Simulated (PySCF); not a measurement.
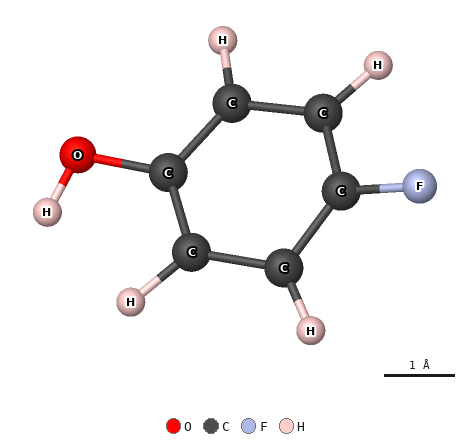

*The structure as given in the input (ball-and-stick view, seen at a tilt).*

Bond lengths as drawn: C–C 1.37 to 1.42 Å, C–F 1.28 Å, C–H 1.06 to 1.13 Å, C–O 1.38 Å and H–O 0.96 Å.

**NMR shielding calculation, with input and output: C$_{6}$H$_{5}$FO**

C$_{6}$H$_{5}$FO (4-fluorophenol), computed with GIAO PBE0/pcSseg-1 NMR shielding, non-relativistic, IEF-PCM chloroform (PySCF 2.14.0).

The geometry comes from this level: GFN2-xTB, MD frame at 8314.5 fs, 500 K. Figures and captions count atoms from 1; the log counts them from 0 in places.

## Log
```
coarse grid: 11792 points
cycle   1  E = -406.0551367305  dE =  1.501e+00  |g| = 6.673e-01  |ddm| = 3.559e+00
cycle   2  E = -406.0020613865  dE =  5.308e-02  |g| = 8.831e-01  |ddm| = 1.173e+00
cycle   3  E = -406.1328308339  dE = -1.308e-01  |g| = 1.029e-01  |ddm| = 7.253e-01
cycle   4  E = -406.1349574718  dE = -2.127e-03  |g| = 3.167e-02  |ddm| = 1.076e-01
cycle   5  E = -406.1351636595  dE = -2.062e-04  |g| = 1.028e-02  |ddm| = 3.277e-02
cycle   6  E = -406.1351872404  dE = -2.358e-05  |g| = 3.200e-03  |ddm| = 1.139e-02
cycle   7  E = -406.1351896962  dE = -2.456e-06  |g| = 9.030e-04  |ddm| = 3.222e-03
final grid: 116920 points
cycle   8  E = -406.1972778071  dE = -2.832e-05  |g| = 8.480e-03  |ddm| = 3.733e-02
cycle   9  E = -406.1972638114  dE =  1.400e-05  |g| = 1.224e-02  |ddm| = 1.582e-02
cycle  10  E = -406.1972928309  dE = -2.902e-05  |g| = 9.978e-04  |ddm| = 9.364e-03
cycle  11  E = -406.1972930270  dE = -1.962e-07  |g| = 1.286e-04  |ddm| = 8.556e-04
cycle  12  E = -406.1972930298  dE = -2.771e-09  |g| = 7.005e-05  |ddm| = 1.702e-04
cycle  13  E = -406.1972930309  dE = -1.052e-09  |g| = 2.339e-05  |ddm| = 6.999e-05
cycle  14  E = -406.1972930310  dE = -1.291e-10  |g| = 4.330e-06  |ddm| = 2.203e-05
```

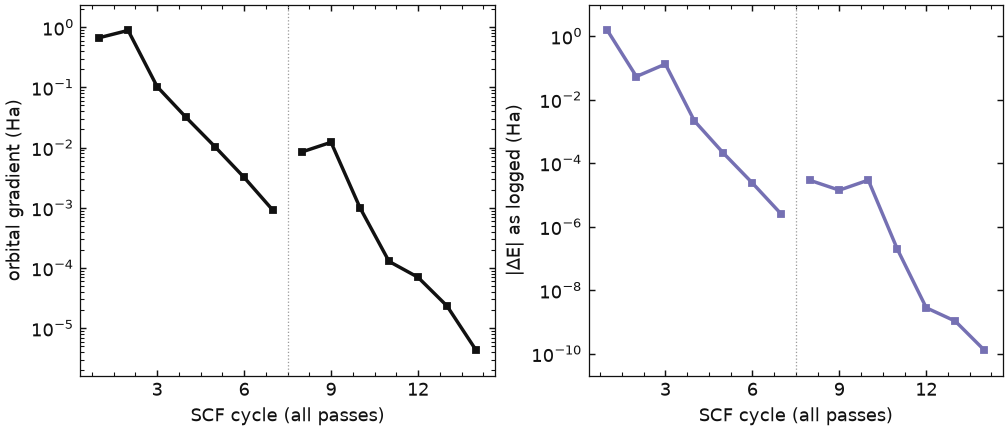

*Convergence of the self-consistent field: orbital gradient and size of the energy change against the SCF cycle. The dotted line marks the change from a coarse to the final integration grid.*

The first 7 cycles use a coarse grid, the final grid takes over at cycle 8, and the field converges after 14 cycles in all.

```
converged SCF energy = -406.1972930310

GIAO shielding tensors (ppm)
atom      isotropic    diamagn.    paramagn.     s11        s22        s33       span
  0 O      216.418     395.040    -178.622    165.004    210.648    273.602    108.599
  1 C       30.103     249.722    -219.619    -53.456     23.214    120.551    174.007
  2 C       55.701     245.395    -189.694    -39.241     40.874    165.470    204.710
  3 C       49.353     251.482    -202.129    -52.106     42.551    157.614    209.721
  4 C       19.340     259.165    -239.825    -72.578     35.345     95.253    167.831
  5 F      295.513     474.173    -178.659    228.281    250.046    408.214    179.934
  6 C       70.904     260.393    -189.489     -6.070     47.519    171.264    177.335
  7 C       67.565     258.785    -191.220     -8.883     61.754    149.825    158.708
  8 H       27.391      35.042      -7.651     19.006     26.645     36.522     17.516
  9 H       23.337      32.842      -9.505     19.842     23.667     26.502      6.660
 10 H       23.745      29.888      -6.143     21.219     22.909     27.107      5.888
 11 H       24.534      22.663       1.871     21.637     25.276     26.689      5.052
 12 H       23.904      28.279      -4.375     19.949     24.876     26.888      6.940
```

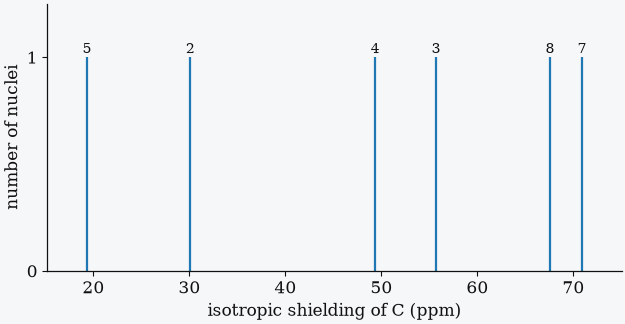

*Isotropic shieldings of the carbon nuclei in this fixed geometry, labelled by atom number; shielding grows to the right, so chemical shift grows to the left.*

The least shielded is C5 (19.3 ppm), the most shielded C7 (70.9 ppm).

This output came from the following input.

## Input
```
{"job": {"kind": "nmr", "xc": "PBE0", "basis": "pcSseg-1", "pop": false, "solvent": "chloroform"}, "charge": 0, "multiplicity": 1}
O     -0.999851     5.396074    -2.174087
C     -1.513324     5.246252    -3.445369
C     -0.716086     4.512930    -4.327795
C     -1.294321     4.181004    -5.586635
C     -2.613160     4.613611    -5.835121
F     -3.118016     4.089097    -6.891536
C     -3.277084     5.565682    -5.076959
C     -2.722967     5.780219    -3.786221
H     -1.614708     6.010969    -1.771223
H      0.325098     4.141582    -4.200250
H     -0.749248     3.656175    -6.353819
H     -4.141274     6.034703    -5.481159
H     -3.110578     6.455509    -2.961766
```

The first line tells a small driver script what to run in PySCF; the rest is the geometry in Å.

Run as:
```bash
OMP_NUM_THREADS=1 python <driver script> task.json out
```

## Results in brief

- outcome: converged
- total energy: −406.197293 hartree
- HOMO: −6.45 eV
- LUMO: −0.76 eV
- dipole moment: 1.88 D
- isotropic shielding, O: 216.4 ppm
- isotropic shielding, C: 19.3 to 70.9 ppm
- isotropic shielding, F: 295.5 ppm
- isotropic shielding, H: 23.3 to 27.4 ppm
- hardware: 1 CPU thread, shared host
- wall time: 18 s
- peak memory: 0.79 GiB

Hardware used: one thread of Arm Neoverse V1. The machine was shared with other jobs.
